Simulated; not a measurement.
**B₂H₄S: nudged elastic band**

B₂H₄S, SMILES BSB, computed with RKS CAM-B3LYP-D4/def2-SVP.

It belongs to a series of runs on one base structure; here: band between the two ends.

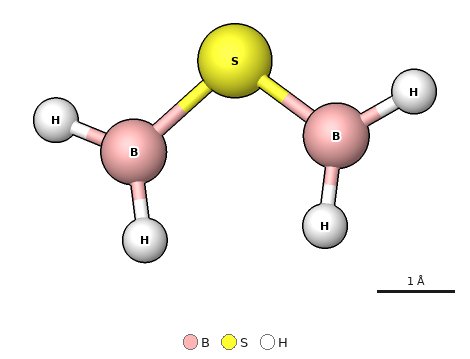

*The structure as given in the input (ball-and-stick view, seen at a tilt).*

Input file:
```yaml
crystal:
  periodic: [false, false, false]
  atoms:
    - { symbol: B, position_ang: [-1.306701, -0.108388, -0.526254] }
    - { symbol: S, position_ang: [-0.424347, 0.528339, 0.907144] }
    - { symbol: B, position_ang: [1.296706, 0.123207, 0.571245] }
    - { symbol: H, position_ang: [-0.712292, -0.658031, -1.412216] }
    - { symbol: H, position_ang: [-2.498359, 0.044358, -0.54441] }
    - { symbol: H, position_ang: [2.104684, 0.450273, 1.398215] }
    - { symbol: H, position_ang: [1.601609, -0.447758, -0.439423] }
basis:
  gaussian: { orbitals: def2-SVP }
hamiltonian:
  xc: cam_b3lyp
  dispersion: d4
neb:
  order_check: false
  images: 7
  f_tol: 0.03
  max_iterations: 60
  initial_path: idpp
  final_atoms:
    - { symbol: B, position_ang: [-1.30683742, -0.1097978, -0.52567555] }
    - { symbol: S, position_ang: [-0.42591419, 0.52028809, 0.91173459] }
    - { symbol: B, position_ang: [1.29647711, 0.12408639, 0.57152206] }
    - { symbol: H, position_ang: [-2.49952485, 0.03271377, -0.54086772] }
    - { symbol: H, position_ang: [-0.70873746, -0.64663154, -1.41677376] }
    - { symbol: H, position_ang: [2.1050599, 0.45082216, 1.39761627] }
    - { symbol: H, position_ang: [1.60077692, -0.43948107, -0.44325488] }
```

Run on 1 thread of Arm Neoverse V2, 24 GiB of memory available, shared host.

Launch command:
```bash
dft run input.yaml --threads 1 --pin off --max-ram 2048MiB --backend cpu --events-out ev --progress --plain --runs-dir out
```

The program's output:
```
Engine: dft, aarch64-unknown-linux-gnu
Functional definition: CAM-B3LYP
  parameter alpha = 0.19
  parameter beta = 0.46
  parameter omega = 0.33/bohr
  parameter ac = 0.81
  exchange = (1 - alpha - beta)*b88_x + beta*b88_x_sr(omega) + alpha*exact_x + beta*exact_x_lr(omega)
  correlation = (1 - ac)*vwn5_c + ac*lyp_c
717 factors; integrals over basis functions are off by at most 4.4e-4 eV
239 factors; integrals over basis functions are off by at most 1.8e-6 eV
mean field evaluation 1: about -12247.5110 eV, gradient 1.0e1 eV
mean field evaluation 2: about -12247.8721 eV, gradient 4.2e0 eV
mean field evaluation 4: about -12247.9341 eV, gradient 3.4e-1 eV
mean field evaluation 8: about -12247.9335 eV, gradient 1.4e-2 eV
mean field -12247.93346861 eV, -450.1032530239 hartree, gradient 2.8e-5 eV, S^2 0.000000; 0 other end points of the search recorded, 0 dependent functions left out
the calculation of the forces begins
reference -12247.93358022 eV, -450.1032571256 hartree; 15, 15 occupied and 51, 51 virtual orbitals, 717 factors
717 factors; integrals over basis functions are off by at most 4.4e-4 eV
239 factors; integrals over basis functions are off by at most 1.7e-6 eV
mean field evaluation 16: about -12247.8723 eV, gradient 4.2e0 eV
mean field -12247.93343834 eV, -450.1032519115 hartree, gradient 2.4e-5 eV, S^2 0.000000; 0 other end points of the search recorded, 0 dependent functions left out
[... from here on the field's lines of each further geometry are left out, up to the last ...]
NEB iter   1: max|band force component| = 9.503e-1 eV/Å  barrier→ = 0.4508 eV  barrier← = 0.4507 eV  Δτ_max = 0.1322 Å  (218 SCF iters)
NEB iter   2: max|band force component| = 1.001e0 eV/Å  barrier→ = 0.4121 eV  barrier← = 0.4121 eV  Δτ_max = 0.0690 Å  (192 SCF iters)
NEB iter   3: max|band force component| = 3.869e-1 eV/Å  barrier→ = 0.3930 eV  barrier← = 0.3930 eV  CI = image 4  Δτ_max = 0.0374 Å  (179 SCF iters)
NEB iter   4: max|band force component| = 2.043e-1 eV/Å  barrier→ = 0.3824 eV  barrier← = 0.3824 eV  CI = image 4  Δτ_max = 0.0447 Å  (172 SCF iters)
NEB iter   5: max|band force component| = 1.075e-1 eV/Å  barrier→ = 0.3794 eV  barrier← = 0.3794 eV  CI = image 4  Δτ_max = 0.0432 Å  (171 SCF iters)
NEB iter   6: max|band force component| = 1.038e-1 eV/Å  barrier→ = 0.3755 eV  barrier← = 0.3754 eV  CI = image 4  Δτ_max = 0.0411 Å  (171 SCF iters)
NEB iter   7: max|band force component| = 6.833e-2 eV/Å  barrier→ = 0.3730 eV  barrier← = 0.3730 eV  CI = image 4  Δτ_max = 0.0597 Å  (173 SCF iters)
NEB iter   8: max|band force component| = 2.411e-2 eV/Å  barrier→ = 0.3701 eV  barrier← = 0.3701 eV  CI = image 4  Δτ_max = 0.0686 Å  (172 SCF iters)
NEB iter   9: max|band force component| = 1.069e-1 eV/Å  barrier→ = 0.3675 eV  barrier← = 0.3675 eV  CI = image 4  Δτ_max = 0.0344 Å  (25 SCF iters)
NEB iter  10: max|band force component| = 6.644e-2 eV/Å  barrier→ = 0.3664 eV  barrier← = 0.3664 eV  CI = image 4  Δτ_max = 0.0343 Å  (170 SCF iters)
NEB iter  11: max|band force component| = 2.377e-1 eV/Å  barrier→ = 0.3658 eV  barrier← = 0.3658 eV  CI = image 4  Δτ_max = 0.0172 Å  (173 SCF iters)
NEB iter  12: max|band force component| = 6.914e-2 eV/Å  barrier→ = 0.3647 eV  barrier← = 0.3647 eV  CI = image 4  Δτ_max = 0.0343 Å  (175 SCF iters)
NEB iter  13: max|band force component| = 3.864e-2 eV/Å  barrier→ = 0.3627 eV  barrier← = 0.3627 eV  CI = image 4  Δτ_max = 0.0472 Å  (167 SCF iters)
NEB iter  14: max|band force component| = 5.341e-2 eV/Å  barrier→ = 0.3597 eV  barrier← = 0.3597 eV  CI = image 4  Δτ_max = 0.0539 Å  (170 SCF iters)
NEB iter  15: max|band force component| = 8.426e-2 eV/Å  barrier→ = 0.3546 eV  barrier← = 0.3546 eV  CI = image 4  Δτ_max = 0.0677 Å  (172 SCF iters)
NEB iter  16: max|band force component| = 1.404e-1 eV/Å  barrier→ = 0.3500 eV  barrier← = 0.3500 eV  CI = image 5  Δτ_max = 0.0689 Å  (169 SCF iters)
NEB iter  17: max|band force component| = 1.917e-1 eV/Å  barrier→ = 0.3575 eV  barrier← = 0.3575 eV  CI = image 5  Δτ_max = 0.0344 Å  (172 SCF iters)
NEB iter  18: max|band force component| = 1.931e-1 eV/Å  barrier→ = 0.3596 eV  barrier← = 0.3596 eV  CI = image 5  Δτ_max = 0.0344 Å  (165 SCF iters)
NEB iter  19: max|band force component| = 2.310e-1 eV/Å  barrier→ = 0.3608 eV  barrier← = 0.3607 eV  CI = image 5  Δτ_max = 0.0689 Å  (171 SCF iters)
NEB iter  20: max|band force component| = 3.493e-1 eV/Å  barrier→ = 0.3610 eV  barrier← = 0.3610 eV  CI = image 3  Δτ_max = 0.0689 Å  (172 SCF iters)
NEB iter  21: max|band force component| = 3.447e-1 eV/Å  barrier→ = 0.3609 eV  barrier← = 0.3609 eV  CI = image 3  Δτ_max = 0.1387 Å  (174 SCF iters)
NEB iter  22: max|band force component| = 4.403e-1 eV/Å  barrier→ = 0.3609 eV  barrier← = 0.3608 eV  CI = image 3  Δτ_max = 0.0638 Å  (169 SCF iters)
NEB iter  23: max|band force component| = 1.237e-1 eV/Å  barrier→ = 0.3608 eV  barrier← = 0.3608 eV  CI = image 3  Δτ_max = 0.0166 Å  (164 SCF iters)
NEB iter  24: max|band force component| = 1.086e-1 eV/Å  barrier→ = 0.3608 eV  barrier← = 0.3608 eV  CI = image 3  Δτ_max = 0.0687 Å  (151 SCF iters)
NEB iter  25: max|band force component| = 5.472e-2 eV/Å  barrier→ = 0.3608 eV  barrier← = 0.3608 eV  CI = image 3  Δτ_max = 0.0147 Å  (152 SCF iters)
the calculation of the forces begins
reference -12247.82723863 eV, -450.0993491442 hartree; 15, 15 occupied and 51, 51 virtual orbitals, 717 factors
717 factors; integrals over basis functions are off by at most 5.1e-4 eV
239 factors; integrals over basis functions are off by at most 1.4e-6 eV
mean field -12247.56971200 eV, -450.0898852152 hartree, gradient 1.6e-5 eV, S^2 0.000000; 1 other end points of the search recorded, 0 dependent functions left out
the calculation of the forces begins
reference -12247.56982083 eV, -450.0898892146 hartree; 15, 15 occupied and 51, 51 virtual orbitals, 717 factors
NEB iter  26: max|band force component| = 2.871e-2 eV/Å  barrier→ = 0.3608 eV  barrier← = 0.3608 eV  CI = image 3  Δτ_max = 0.0000 Å  (324 SCF iters)
```

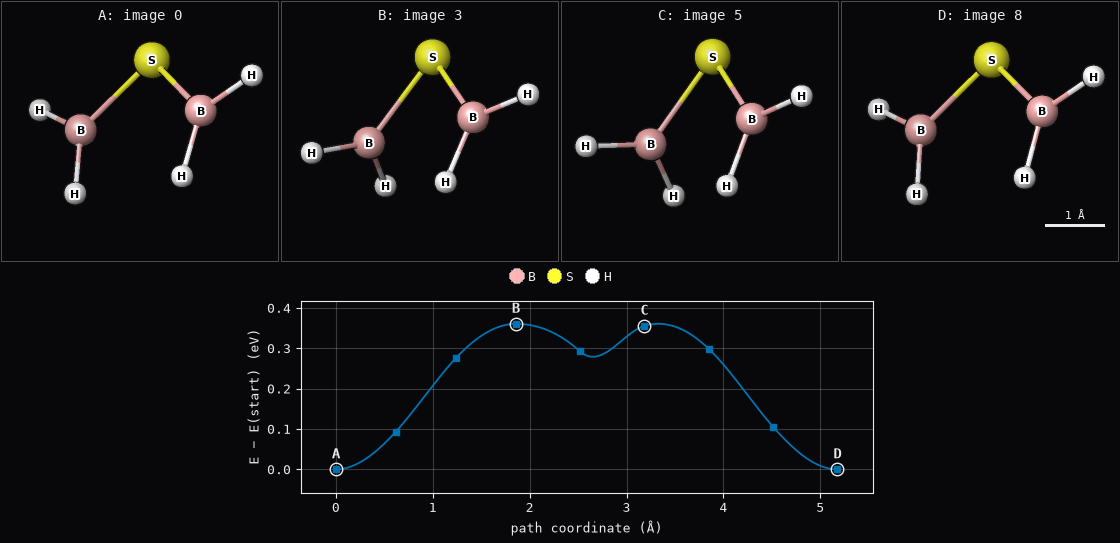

*Images of the last band (counted from 0; ball-and-stick, seen at a tilt) above the energy along the path; the line is a cubic interpolation that uses the forces.*

The highest image is number 3, 0.361 eV above the start and 0.361 eV above the end (the climbing image); start and end have the same energy. The path is 5.18 Å long. The band converged in 26 iterations.

```
Total energy: -12247.66712298 eV, -450.0934650024 hartree
Atom 0 at    -1.034733    -0.505970    -0.386351 Å, force     0.000351    -0.000059     0.000021 eV/Å
Atom 1 at    -0.387479    -0.215509     1.315326 Å, force     0.000301     0.000484    -0.000165 eV/Å
Atom 2 at     1.014319     0.459979     0.481518 Å, force     0.000067    -0.000636     0.000498 eV/Å
Atom 3 at    -0.668941    -1.474978    -0.993279 Å, force    -0.000249     0.000030    -0.000267 eV/Å
Atom 4 at    -1.825496     0.271636    -0.849807 Å, force    -0.000063    -0.000117    -0.000041 eV/Å
Atom 5 at     1.897137     0.966873     1.116901 Å, force    -0.000102     0.000206    -0.000059 eV/Å
Atom 6 at     1.066491     0.429970    -0.730007 Å, force    -0.000305     0.000092     0.000013 eV/Å
Dipole moment:    -0.044561    -0.027601    -0.082172 e Å
this run last wrote the band of iteration 26 to [file]; this run last wrote the band within `neb.f_tol` of iteration 8 to [file]
```

The last band as extended XYZ (Å, eV, eV/Å):
```
7
Properties=species:S:1:pos:R:3:forces:R:3 image=0 energy=-12248.02782
B    -1.3067   -0.1084   -0.5263   -0.0062  -0.0016  -0.0021
S    -0.4243    0.5283    0.9071   -0.0004   0.0040   0.0044
B     1.2967    0.1232    0.5712    0.0041  -0.0005   0.0028
H    -0.7123   -0.6580   -1.4122   -0.0019   0.0012  -0.0027
H    -2.4984    0.0444   -0.5444    0.0061  -0.0014   0.0006
H     2.1047    0.4503    1.3982   -0.0042  -0.0009  -0.0043
H     1.6016   -0.4478   -0.4394    0.0024  -0.0006   0.0012
7
Properties=species:S:1:pos:R:3:forces:R:3 image=1 energy=-12247.93419
B    -1.2744   -0.2520   -0.4653   -0.0301   0.0198  -0.0153
S    -0.4496    0.2463    1.0629   -0.0015   0.0948  -0.0565
B     1.2624    0.2251    0.5347    0.0345  -0.0103   0.0082
H    -0.7154   -0.9748   -1.2431    0.0329   0.0976  -0.0597
H    -2.3812    0.1661   -0.6611   -0.1242  -0.1101   0.0629
H     2.0791    0.6535    1.3027    0.0181  -0.0093   0.0261
H     1.5403   -0.1322   -0.5765    0.0702  -0.0826   0.0343
7
Properties=species:S:1:pos:R:3:forces:R:3 image=2 energy=-12247.75192
B    -1.1842   -0.3940   -0.4149   -0.0481   0.0113  -0.0098
S    -0.4260   -0.0126    1.2013   -0.0034   0.0661  -0.0472
B     1.1668    0.3471    0.4972    0.0517  -0.0136   0.0041
H    -0.7068   -1.2560   -1.1000    0.0315   0.0699  -0.0476
H    -2.1427    0.2371   -0.7648   -0.1523  -0.0779   0.0461
H     1.9950    0.8381    1.2125    0.0138   0.0111   0.0354
H     1.3593    0.1722   -0.6770    0.1068  -0.0670   0.0191
7
Properties=species:S:1:pos:R:3:forces:R:3 image=3 energy=-12247.66701
B    -1.0347   -0.5060   -0.3864    0.0004  -0.0001   0.0000
S    -0.3875   -0.2155    1.3153    0.0003   0.0005  -0.0002
B     1.0143    0.4600    0.4815    0.0001  -0.0006   0.0005
H    -0.6689   -1.4750   -0.9933   -0.0002   0.0000  -0.0003
H    -1.8255    0.2716   -0.8498   -0.0001  -0.0001   0.0000
H     1.8971    0.9669    1.1169   -0.0001   0.0002  -0.0001
H     1.0665    0.4300   -0.7300   -0.0003   0.0001   0.0000
7
Properties=species:S:1:pos:R:3:forces:R:3 image=4 energy=-12247.73541
B    -0.7579   -0.4296   -0.4062    0.1705  -0.0108  -0.0087
S    -0.4335   -0.3095    1.4502    0.0209  -0.1365   0.0968
B     0.8266    0.4433    0.5430   -0.1234   0.0373  -0.0007
H    -0.3956   -1.3981   -1.0128   -0.0874  -0.1762   0.1018
H    -1.6590    0.2628   -0.8223    0.3939   0.1343  -0.0990
H     1.7510    1.1152    0.9049   -0.0028  -0.0587  -0.1028
H     0.7297    0.2480   -0.7025   -0.3718   0.2105   0.0126
7
Properties=species:S:1:pos:R:3:forces:R:3 image=5 energy=-12247.67197
B    -0.8710   -0.6643   -0.4003    0.0062   0.0106  -0.0261
S    -0.3456   -0.3521    1.3430    0.0102   0.0055   0.0243
B     0.8603    0.6178    0.5035   -0.0360   0.0106   0.0120
H    -0.5012   -1.6693   -0.9469    0.0323   0.0280  -0.0050
H    -1.6153    0.1094   -0.9372   -0.0114   0.0082   0.0154
H     1.7379    1.1761    1.1019   -0.0020  -0.0081  -0.0162
H     0.7961    0.7144   -0.7097    0.0006  -0.0547  -0.0044
7
Properties=species:S:1:pos:R:3:forces:R:3 image=6 energy=-12247.72882
B    -0.8704   -0.8591   -0.4496   -0.0158  -0.0454  -0.0221
S    -0.2058   -0.4513    1.2037    0.0546  -0.0222  -0.0402
B     0.8473    0.8131    0.5346    0.0020   0.0555   0.0047
H    -0.6992   -1.9638   -0.8861   -0.1209  -0.0998   0.0355
H    -1.4496   -0.0133   -1.0734    0.0526  -0.0064  -0.0379
H     1.6739    1.2995    1.2547    0.0188   0.0007   0.0387
H     0.7650    1.1069   -0.6297    0.0087   0.1176   0.0213
7
Properties=species:S:1:pos:R:3:forces:R:3 image=7 energy=-12247.92212
B    -0.8005   -0.9985   -0.5232   -0.0001  -0.0369  -0.0166
S    -0.0008   -0.5870    1.0448    0.0854  -0.0445  -0.0611
B     0.7952    0.9521    0.5931    0.0083   0.0402   0.0099
H    -0.9212   -2.1588   -0.8001   -0.1606  -0.0720   0.0584
H    -1.1862   -0.1232   -1.2477    0.1016  -0.0147  -0.0626
H     1.5576    1.4312    1.3864    0.0010   0.0197   0.0309
H     0.6173    1.4161   -0.4990   -0.0357   0.1083   0.0411
7
Properties=species:S:1:pos:R:3:forces:R:3 image=8 energy=-12248.02780
B    -1.3079   -0.1224   -0.5203    0.0061  -0.0075   0.0038
S    -0.4276    0.5126    0.9154   -0.0035   0.0040   0.0084
B     1.2975    0.1362    0.5664   -0.0050   0.0080  -0.0086
H    -2.5022    0.0073   -0.5298    0.0009   0.0044   0.0013
H    -0.7080   -0.6498   -1.4157   -0.0035  -0.0015  -0.0077
H     2.1061    0.4690    1.3900   -0.0022  -0.0031   0.0035
H     1.6034   -0.4208   -0.4516    0.0072  -0.0044  -0.0007
```

Key numbers:

| quantity | value |
| --- | --- |
| outcome | converged |
| highest image above the start | 0.361 eV |
| highest image above the end | 0.361 eV |
| wall time | 4.2 min |
| peak memory | 0.23 GiB |

Notes:

Whether the highest image is a saddle point, and of what order, was not checked.
